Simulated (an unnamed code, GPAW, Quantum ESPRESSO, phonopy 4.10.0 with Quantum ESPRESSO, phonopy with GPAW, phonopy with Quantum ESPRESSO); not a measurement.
# NaGeBr3 (Pm-3m): modes at Γ in several programs

Wanted: relaxed cell and Γ modes of NaGeBr3 (Pm-3m), from more than one program.

Main program and level: Quantum ESPRESSO 7.5; DFT LDA, scalar-relativistic, plane waves, JTH PAW pseudopotentials (first level).

The structure was built from a prototype and need not be the compound's stable phase.

## Step 1: Starting point

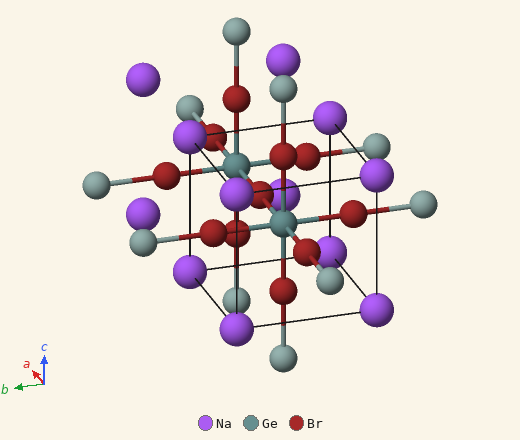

Start, viewed from a free direction; sodium purple, germanium teal, bromine red. 2×1×1 cells are drawn. Some periodic images of atoms are drawn too.

## Step 2: A first look

A cheap run with smearing and empty bands tells whether the crystal has a gap, which sets the smearing width and the k meshes later on.

This step: DFT LDA, scalar-relativistic, plane waves, PAW; PAW set soft_1 (unnamed code).

File input.yaml:

```yaml
crystal:
  lattice:
    - [5.6056, 0.0, 0.0]
    - [0.0, 5.6056, 0.0]
    - [0.0, 0.0, 5.6056]
  atoms:
    - { symbol: Na, position: [0.0, 0.0, 0.0] }
    - { symbol: Ge, position: [0.5, 0.5, 0.5] }
    - { symbol: Br, position: [0.5, 0.5, 0.0] }
    - { symbol: Br, position: [0.5, 0.0, 0.5] }
    - { symbol: Br, position: [0.0, 0.5, 0.5] }
kpoints:
  mp_grid: { grid: [4, 4, 4] }
hamiltonian:
  xc: lda
  pseudopotentials: { kind: paw, paw: { folder: soft_1 }, xc_functional: pbe }
scf:
  occupations: { method: gaussian, width: 0.1 }
output:
  forces: true
  stress: true
  eigenvalues: true
```

Run with:

```sh
$ dft run input.yaml --threads 4 --pin off --max-ram 9216MiB --backend cpu --events-out ev --progress --plain --runs-dir out
```

Numbers of over 12 decimals in the logs are rounded to 6 here.

What it wrote:

```text
Engine: dft, aarch64-unknown-linux-gnu
Pseudopotentials: kind: paw
Pseudopotential: Na, paw, valence charge 9, recommended cutoff 420 eV (normal), soft_1/Na.paw
Pseudopotential: Ge, paw, valence charge 14, recommended cutoff 420 eV (normal), soft_1/Ge.paw
Pseudopotential: Br, paw, valence charge 7, recommended cutoff 420 eV (normal), soft_1/Br.paw
Functional definition: SPW92
  exchange = slater_x
  correlation = pw_c
Crystal: 5 atoms, lattice volume = 176.143 Å³
Basis set: ecut = 420 eV, 3407 PW (Γ)
Bands: 27, of which v1, the nominal top of the filled ones, is band 22 counted from 1 (21 counted from 0)
Symmetry: 48 space group operations
Space group: Pm-3m (ITA 221), of the structure as read, at distance tolerance 5.6e-5 Å
k-points: 10 of 64
Non-local potential: Na, projectors of the file, l = 0: 3, l = 1: 2, l = 2: 1
Non-local potential: Ge, projectors of the file, l = 0: 2, l = 1: 2, l = 2: 3, l = 3: 1
[...]
--- Forces (eV/Å), atoms counted from 1 ---
  atom   1  Na    -0.00000000     0.00000000     0.00000000
  atom   2  Ge     0.00000000    -0.00000000    -0.00000000
  atom   3  Br    -0.00000000     0.00000000     0.00000000
  atom   4  Br    -0.00000000     0.00000000     0.00000000
  atom   5  Br     0.00000000     0.00000000    -0.00000000
  max |Σ_I F_I| component: 4.76e-29 eV/Å
--- Stress (GPa, compression-positive) ---
       -3.059631       0.000000       0.000000
        0.000000      -3.059631      -0.000000
        0.000000      -0.000000      -3.059631
  P = ⅓ Tr σ = -3.0596 GPa (-30.596 kbar)
--- Band table (eV; the first three rows and the last of 10) ---
  k-point 0: bands = [... 18 lower, 0.2115, 0.2771, 0.2771, 0.2771, 3.7970, 7.5604, 7.5604, 7.5604, ... 1 higher]
  k-point 1: bands = [... 18 lower, 0.1337, 0.2469, 0.2578, 0.2578, 4.3798, 5.7471, 7.1515, 7.2969, ... 1 higher]
  k-point 2: bands = [... 18 lower, 0.0596, 0.2634, 0.2634, 0.7760, 3.8973, 5.4333, 6.0543, 7.2462, ... 1 higher]
  k-point 9: bands = [... 18 lower, 0.8194, 0.8194, 0.8194, 2.3540, 3.0601, 3.0601, 3.0601, 4.6394, ... 1 higher]
[key lines of the parts left out:]
SCF converged after 9 iterations
Free energy (F): -13767.563735 eV
Fermi energy:    2.699598 eV
```

Elapsed: 1.1 s, on 4 threads of Arm Neoverse V1, shared host; peak memory 0.43 GiB.

Numbers from this step:

```
pressure          : -3.060 GPa
volume per atom   : 35.23 Å³
gap on the k-mesh : 0.7061 eV
```

A gap of 0.71 eV opens on this mesh, so the crystal is taken as an insulator; the start stands at -3.1 GPa.

## Step 3: The level's own cell, Quantum ESPRESSO LDA

A level has its own equilibrium cell, which is sought here; levels that aren't relaxed below take the first one's cell. Plane waves with JTH PAW potentials: the basis doesn't move with the atoms and converges with the cutoff.

This step: DFT LDA, scalar-relativistic, plane waves, JTH PAW pseudopotentials (Quantum ESPRESSO 7.5).

File relax.py:

```python
import os
import numpy as np
from ase.io import read, write
from ase.calculators.espresso import Espresso, EspressoProfile
from ase.constraints import FixSymmetry
from ase.optimize import BFGS
from ase.filters import FrechetCellFilter

def calculator(label):
    return Espresso(profile=EspressoProfile(command='mpirun -n 4 pw.x -nk 4', pseudo_dir=os.path.abspath('pseudo')), directory=label,
                    pseudopotentials={'Na': 'Na.upf', 'Ge': 'Ge.upf', 'Br': 'Br.upf'}, kpts=(4, 4, 4),
                    input_data=dict(ecutwfc=68.0, ecutrho=340.0, occupations='smearing', smearing='gaussian', degauss=0.002, conv_thr=1e-10,
                                    mixing_beta=0.7, electron_maxstep=200, tprnfor=True, tstress=True, disk_io='none'))

atoms = read('POSCAR')
atoms.set_constraint(FixSymmetry(atoms, symprec=1e-3))
atoms.calc = calculator('relax')
opt = BFGS(FrechetCellFilter(atoms), trajectory='relax.traj')
if not opt.run(fmax=0.002, steps=80):
    raise RuntimeError('relaxation not converged')
print('cell', atoms.cell.cellpar().round(4), 'volume per atom', round(atoms.get_volume() / len(atoms), 4))
```

File POSCAR:

```
Na Ge Br
 1.0000000000000000
     5.6055999999999999    0.0000000000000000    0.0000000000000000
     0.0000000000000000    5.6055999999999999    0.0000000000000000
     0.0000000000000000    0.0000000000000000    5.6055999999999999
 Na  Ge  Br 
   1   1   3
Direct
  0.0000000000000000  0.0000000000000000  0.0000000000000000
  0.4999999999999999  0.4999999999999999  0.4999999999999999
  0.4999999999999999  0.4999999999999999  0.0000000000000000
  0.4999999999999999  0.0000000000000000  0.4999999999999999
  0.0000000000000000  0.4999999999999999  0.4999999999999999
```

Run with:

```sh
$ python relax.py
```

What it wrote:

```text
[clock times left out]
Step          Energy          fmax
BFGS:    0   -13753.404877        0.673012
BFGS:    1   -13753.423839        0.649492
BFGS:    2   -13753.652390        0.093184
BFGS:    3   -13753.656903        0.013586
BFGS:    4   -13753.656937        0.002089
BFGS:    5   -13753.656930        0.000474
cell [ 5.3343  5.3343  5.3343 90.     90.     90.    ] volume per atom 30.3567
```

Step by step:

| step | energy less that of the first step (eV) | volume (Å³) |
| --- | --- | --- |
| 1 | 0.0000 | 176.14 |
| 2 | -0.0190 | 175.13 |
| 3 | -0.2475 | 155.33 |
| 4 | -0.2520 | 152.24 |
| 5 | -0.2521 | 151.71 |
| 6 | -0.2521 | 151.78 |

```csv
"conventional cell, symmetrised",before,after,change
a (Å),5.606,5.334,-4.8 %
b (Å),5.606,5.334,-4.8 %
c (Å),5.606,5.334,-4.8 %
volume (Å³/atom),35.23,30.36,-13.8 %
```

The relaxed structure:

```
Na Ge Br
1.0
     5.33427    0.00000    0.00000
     0.00000    5.33427    0.00000
     0.00000    0.00000    5.33427
Na Ge Br
1 1 3
Direct
  0.00000 0.00000 0.00000
  0.50000 0.50000 0.50000
  0.50000 0.50000 0.00000
  0.50000 0.00000 0.50000
  0.00000 0.50000 0.50000
```

Worked out from the results:

| Quantity | Value |
| --- | --- |
| volume per atom | 30.36 Å³ |

The cutoff is raised for this step, since the stress converges more slowly than the forces and a low one would shrink the cell.

## Step 4: Displaced cells, Quantum ESPRESSO LDA (own cell)

At the zone centre all cells move alike, so single atoms of the unit cell are moved, by 0.03 Å along the few directions that symmetry leaves unlike.

File forces.py:

```python
import os
import numpy as np
from ase.io import read, write
from ase.calculators.espresso import Espresso, EspressoProfile
from glob import glob

def calculator(label):
    return Espresso(profile=EspressoProfile(command='mpirun -n 4 pw.x -nk 4', pseudo_dir=os.path.abspath('pseudo')), directory=label,
                    pseudopotentials={'Na': 'Na.upf', 'Ge': 'Ge.upf', 'Br': 'Br.upf'}, kpts=(4, 4, 4),
                    input_data=dict(ecutwfc=50.0, ecutrho=250.0, occupations='smearing', smearing='gaussian', degauss=0.002, conv_thr=1e-10,
                                    mixing_beta=0.7, electron_maxstep=200, tprnfor=True, tstress=False, disk_io='none'))

forces = []
for name in sorted(glob('POSCAR-*')):
    atoms = read(name, format='vasp')
    atoms.calc = calculator(name.replace('POSCAR', 'disp'))
    forces.append(atoms.get_forces())
    print(name, 'energy', round(atoms.get_potential_energy(), 6), 'eV  largest force', round(float(abs(forces[-1]).max()), 5), 'eV/A', flush=True)
np.save('forces.npy', np.array(forces))
```

File POSCAR:

```
Na Ge Br
 1.0000000000000000
     5.3342688000000011    0.0000000000000000    0.0000000000000000
     0.0000000000000000    5.3342688000000011    0.0000000000000000
     0.0000000000000000    0.0000000000000000    5.3342688000000011
 Na  Ge  Br 
   1   1   3
Direct
  0.0000000000000000  0.0000000000000000  0.0000000000000000
  0.5000000000000000  0.5000000000000000  0.5000000000000000
  0.5000000000000000  0.5000000000000000  0.0000000000000000
  0.5000000000000000  0.0000000000000000  0.5000000000000000
  0.0000000000000000  0.5000000000000000  0.5000000000000000
```

File displace.py:

```python
import phonopy
from phonopy.interface.calculator import read_crystal_structure, write_supercells_with_displacements

cell, info = read_crystal_structure('POSCAR', interface_mode='vasp')
ph = phonopy.Phonopy(cell, supercell_matrix=[1, 1, 1], primitive_matrix='P')
ph.generate_displacements(distance=0.03)
write_supercells_with_displacements('vasp', ph.supercell, ph.supercells_with_displacements)
ph.save('phonopy_disp.yaml')
print(len(ph.supercells_with_displacements), 'displaced supercells of', len(ph.supercell), 'atoms')
```

Run with:

```sh
$ python displace.py
$ python forces.py
```

What it wrote:

```text
POSCAR-001 energy -13753.603315 eV  largest force 0.01584 eV/A
POSCAR-002 energy -13753.603126 eV  largest force 0.00674 eV/A
POSCAR-003 energy -13753.603423 eV  largest force 0.01339 eV/A
```

The largest force components lie between 0.0067 and 0.016 eV/Å. The forces are taken at 50 Ry, well under the cutoff of the relaxation, so they carry a larger basis error.

## Step 5: From forces to phonons, Quantum ESPRESSO LDA (own cell)

Forces over shifts give the constants, symmetry fills in the rest, and the drift of the forces is removed so that the acoustic modes vanish at Γ.

File phonons.py:

```python
import numpy as np
import phonopy

ph = phonopy.load('phonopy_disp.yaml', produce_fc=False, is_nac=False)
f = np.load('forces.npy')
ph.forces = f - f.mean(axis=1, keepdims=True)
ph.produce_force_constants()
ph.symmetrize_force_constants()
ph.run_qpoints([[0, 0, 0]])
print('THz', np.round(ph.qpoints.frequencies[0], 3))
ph.set_irreps([0, 0, 0], degeneracy_tolerance=0.05)
ph.show_irreps()
```

Run with:

```sh
$ python phonons.py
```

What it wrote:

```text
THz [-2.808 -2.808 -2.808 -1.708 -1.708 -1.708 -0.805 -0.805 -0.805 -0.124
 -0.124 -0.124 -0.    -0.     0.   ]

-------------------------------
  Irreducible representations
-------------------------------
q-point: [0. 0. 0.]
Point group: m-3m
Point group at q-point: m-3m

Original rotation matrices:

     1         2         3         4         5         6
 --------  --------  --------  --------  --------  --------
  1  0  0  -1  0  0   0 -1  0   0  1  0  -1  0  0   1  0  0
  0  1  0   0 -1  0   1  0  0  -1  0  0   0 -1  0   0  1  0
  0  0  1   0  0 -1   0  0  1   0  0 -1   0  0  1   0  0 -1

     7         8         9        10        11        12
 --------  --------  --------  --------  --------  --------
  0  1  0   0 -1  0   1  0  0  -1  0  0   0 -1  0   0  1  0
 -1  0  0   1  0  0   0 -1  0   0  1  0  -1  0  0   1  0  0
  0  0  1   0  0 -1   0  0 -1   0  0  1   0  0 -1   0  0  1

    13        14        15        16        17        18
 --------  --------  --------  --------  --------  --------
 -1  0  0   1  0  0   0  1  0   0 -1  0   0  0  1   0  0 -1
  0  1  0   0 -1  0   1  0  0  -1  0  0   1  0  0  -1  0  0
  0  0 -1   0  0  1   0  0 -1   0  0  1   0  1  0   0 -1  0

    19        20        21        22        23        24
 --------  --------  --------  --------  --------  --------
  0  0  1   0  0 -1   0  0  1   0  0 -1   0  0  1   0  0 -1
  0 -1  0   0  1  0  -1  0  0   1  0  0   0  1  0   0 -1  0
  1  0  0  -1  0  0   0 -1  0   0  1  0  -1  0  0   1  0  0

    25        26        27        28        29        30
 --------  --------  --------  --------  --------  --------
  0  0 -1   0  0  1   0  0 -1   0  0  1   0  0 -1   0  0  1
  1  0  0  -1  0  0   0 -1  0   0  1  0  -1  0  0   1  0  0
  0 -1  0   0  1  0  -1  0  0   1  0  0   0  1  0   0 -1  0

    31        32        33        34        35        36
 --------  --------  --------  --------  --------  --------
  0  0 -1   0  0  1   0  1  0   0 -1  0   1  0  0  -1  0  0
[...]
37        38        39        40        41        42
 --------  --------  --------  --------  --------  --------
[...]
43        44        45        46        47        48
 --------  --------  --------  --------  --------  --------
[...]
Transformation matrix:

 1.000  0.000  0.000
 0.000  1.000  0.000
 0.000  0.000  1.000

Rotation matrices after transformation matrix:

     E         i        C4        S4       C4^2       sgh
 --------  --------  --------  --------  --------  --------
[...]
C4        S4       C4^2       sgh       C2        sgd
 --------  --------  --------  --------  --------  --------
[...]
C4^2       sgh       C2        sgd       C3        S6
 --------  --------  --------  --------  --------  --------
[...]
C2        sgd       C3        S6        C4        S4
 --------  --------  --------  --------  --------  --------
[...]
C3        S6        C2        sgd       C3        S6
 --------  --------  --------  --------  --------  --------
[...]
C4        S4        C3        S6        C4        S4
 --------  --------  --------  --------  --------  --------
[...]
0  1  0   0 -1  0   0  0  1   0  0 -1   0  0  1   0  0 -1
  1  0  0  -1  0  0   1  0  0  -1  0  0   0 -1  0   0  1  0

    C3        S6        C2        sgd       C3        S6
 --------  --------  --------  --------  --------  --------
  0 -1  0   0  1  0  -1  0  0   1  0  0   0 -1  0   0  1  0
  0  0  1   0  0 -1   0  0  1   0  0 -1   0  0 -1   0  0  1
 -1  0  0   1  0  0   0  1  0   0 -1  0   1  0  0  -1  0  0

    C2        sgd       C3        S6        C4        S4
 --------  --------  --------  --------  --------  --------
 -1  0  0   1  0  0   0  1  0   0 -1  0   1  0  0  -1  0  0
  0  0 -1   0  0  1   0  0 -1   0  0  1   0  0 -1   0  0  1
  0 -1  0   0  1  0  -1  0  0   1  0  0   0  1  0   0 -1  0

Character table:

  1 (  -2.808): T1u
    ( 3,   0.0) ( 3, 180.0) ( 1,   0.0) ( 1, 180.0) ( 1, 180.0) ( 1,   0.0)
    ( 1,   0.0) ( 1, 180.0) ( 1, 180.0) ( 1,   0.0) ( 1, 180.0) ( 1,   0.0)
    ( 1, 180.0) ( 1,   0.0) ( 1, 180.0) ( 1,   0.0) ( 0,   0.0) ( 0,   0.0)
    ( 1, 180.0) ( 1,   0.0) ( 0,   0.0) ( 0,   0.0) ( 1,   0.0) ( 1, 180.0)
    ( 0,   0.0) ( 0,   0.0) ( 1, 180.0) ( 1,   0.0) ( 0,   0.0) ( 0,   0.0)
    ( 1,   0.0) ( 1, 180.0) ( 0,   0.0) ( 0,   0.0) ( 1,   0.0) ( 1, 180.0)
    ( 0,   0.0) ( 0,   0.0) ( 1, 180.0) ( 1,   0.0) ( 0,   0.0) ( 0,   0.0)
    ( 1, 180.0) ( 1,   0.0) ( 0,   0.0) ( 0,   0.0) ( 1,   0.0) ( 1, 180.0)

  4 (  -1.708): T1u
    ( 3,   0.0) ( 3, 180.0) ( 1,   0.0) ( 1, 180.0) ( 1, 180.0) ( 1,   0.0)
    ( 1,   0.0) ( 1, 180.0) ( 1, 180.0) ( 1,   0.0) ( 1, 180.0) ( 1,   0.0)
    ( 1, 180.0) ( 1,   0.0) ( 1, 180.0) ( 1,   0.0) ( 0,   0.0) ( 0,   0.0)
    ( 1, 180.0) ( 1,   0.0) ( 0,   0.0) ( 0,   0.0) ( 1,   0.0) ( 1, 180.0)
    ( 0,   0.0) ( 0,   0.0) ( 1, 180.0) ( 1,   0.0) ( 0,   0.0) ( 0,   0.0)
    ( 1,   0.0) ( 1, 180.0) ( 0,   0.0) ( 0,   0.0) ( 1,   0.0) ( 1, 180.0)
    ( 0,   0.0) ( 0,   0.0) ( 1, 180.0) ( 1,   0.0) ( 0,   0.0) ( 0,   0.0)
    ( 1, 180.0) ( 1,   0.0) ( 0,   0.0) ( 0,   0.0) ( 1,   0.0) ( 1, 180.0)

  7 (  -0.805): T2u
[...]
10 (  -0.124): T1u
[...]
13 (  -0.000): T1u
    ( 3,   0.0) ( 3, 180.0) ( 1,   0.0) ( 1, 180.0) ( 1, 180.0) ( 1,   0.0)
    ( 1,   0.0) ( 1, 180.0) ( 1, 180.0) ( 1,   0.0) ( 1, 180.0) ( 1,   0.0)
    ( 1, 180.0) ( 1,   0.0) ( 1, 180.0) ( 1,   0.0) ( 0,   0.0) ( 0,   0.0)
    ( 1, 180.0) ( 1,   0.0) ( 0,   0.0) ( 0,   0.0) ( 1,   0.0) ( 1, 180.0)
    ( 0,   0.0) ( 0,   0.0) ( 1, 180.0) ( 1,   0.0) ( 0,   0.0) ( 0,   0.0)
    ( 1,   0.0) ( 1, 180.0) ( 0,   0.0) ( 0,   0.0) ( 1,   0.0) ( 1, 180.0)
    ( 0,   0.0) ( 0,   0.0) ( 1, 180.0) ( 1,   0.0) ( 0,   0.0) ( 0,   0.0)
    ( 1, 180.0) ( 1,   0.0) ( 0,   0.0) ( 0,   0.0) ( 1,   0.0) ( 1, 180.0)
```

Numbers from this step:

```
highest optical zone-centre mode (no LO-TO term) : -4.14 cm⁻¹
lowest optical zone-centre mode                  : -93.66 cm⁻¹
```

No LO-TO term; unit eigenvectors of the mass-weighted matrix. The modes at Γ (shares of kinetic energy by element, %) (negative means imaginary):

| mode | frequency (cm⁻¹) | symmetry | Na % | Ge % | Br % |
| --- | --- | --- | --- | --- | --- |
| 1 | -93.7 | T1u | 60 | 2 | 38 |
| 2 | -93.7 | T1u | 60 | 2 | 38 |
| 3 | -93.7 | T1u | 60 | 2 | 38 |
| 4 | -57.0 | T1u | 31 | 3 | 66 |
| 5 | -57.0 | T1u | 31 | 3 | 66 |
| 6 | -57.0 | T1u | 31 | 3 | 66 |
| 7 | -26.9 | T2u | 0 | 0 | 100 |
| 8 | -26.9 | T2u | 0 | 0 | 100 |
| 9 | -26.9 | T2u | 0 | 0 | 100 |
| 10 | -4.1 | T1u | 3 | 73 | 24 |
| 11 | -4.1 | T1u | 3 | 73 | 24 |
| 12 | -4.1 | T1u | 3 | 73 | 24 |
| 13 | 0.0 | T1u | 7 | 22 | 71 |
| 14 | 0.0 | T1u | 7 | 22 | 71 |
| 15 | 0.0 | T1u | 7 | 22 | 71 |

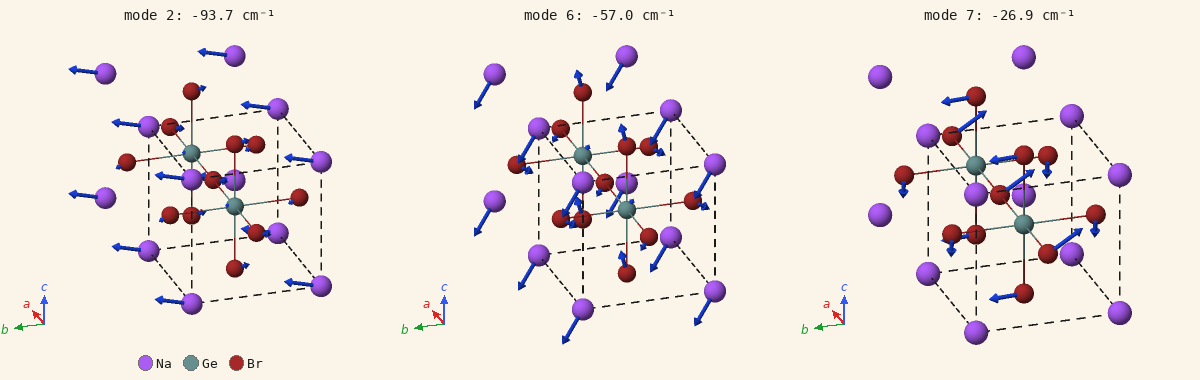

Displacement patterns of modes 2, 6 and 7 at Γ; arrows are exaggerated. 2×1×1 cells are drawn. Some periodic images of atoms are drawn too.

The lowest optical mode at Γ is imaginary, 94i cm⁻¹.

## Step 6: The level's own cell, GPAW LDA

A level has its own equilibrium cell, which is sought here; levels that aren't relaxed below take the first one's cell. Plane waves don't move with the atoms and converge with the cutoff; the PAW setups add fixed atomic parts.

This step: DFT LDA, scalar-relativistic, plane waves, GPAW PAW setups (GPAW 26.7.0).

File relax.py:

```python
import os
import numpy as np
from ase.io import read, write
from gpaw import GPAW, PW, FermiDirac
from ase.constraints import FixSymmetry
from ase.optimize import BFGS
from ase.filters import FrechetCellFilter

def calculator(label):
    return GPAW(mode=PW(850), xc='LDA', kpts={'size': (4, 4, 4), 'gamma': True}, occupations=FermiDirac(0.01),
                convergence={'forces': 1e-4, 'density': 1e-7}, maxiter=200, txt=label + '.txt')

atoms = read('POSCAR')
atoms.set_constraint(FixSymmetry(atoms, symprec=1e-3))
atoms.calc = calculator('relax')
opt = BFGS(FrechetCellFilter(atoms), trajectory='relax.traj')
if not opt.run(fmax=0.002, steps=80):
    raise RuntimeError('relaxation not converged')
print('cell', atoms.cell.cellpar().round(4), 'volume per atom', round(atoms.get_volume() / len(atoms), 4))
```

POSCAR is that of step 4.

Run with:

```sh
$ mpirun -n 4 gpaw python relax.py
```

What it wrote:

```text
[clock times left out]
Step          Energy          fmax
BFGS:    0      -16.982298        0.003032
BFGS:    1      -16.982299        0.002896
BFGS:    2      -16.982302        0.000035
cell [ 5.3332  5.3332  5.3332 90.     90.     90.    ] volume per atom 30.3391
cell [ 5.3332  5.3332  5.3332 90.     90.     90.    ] volume per atom 30.3391
cell [ 5.3332  5.3332  5.3332 90.     90.     90.    ] volume per atom 30.3391
cell [ 5.3332  5.3332  5.3332 90.     90.     90.    ] volume per atom 30.3391
```

Little changed from the start: no atom moved by 0.005 Å and no cell edge by 0.1 %.

Worked out from the results:

- volume per atom: 30.34 Å³

Its volume is 0.1 % below that of the first level. The cutoff is raised for this step, since the stress converges more slowly than the forces and a low one would shrink the cell.

(Continued in part 2 of 2.)

[Host names and launcher messages were left out of these logs when they were recorded.]

[Logs are printed without paths, hosts, clocks, repeated set-up lines and the standing remarks that a program may print on its own settings, such as how far it seeks lower states.]

[Hosts, paths, dates, database ids (printed as entryN), source tags and the programs' standing remarks are cut or masked in the printed files.]
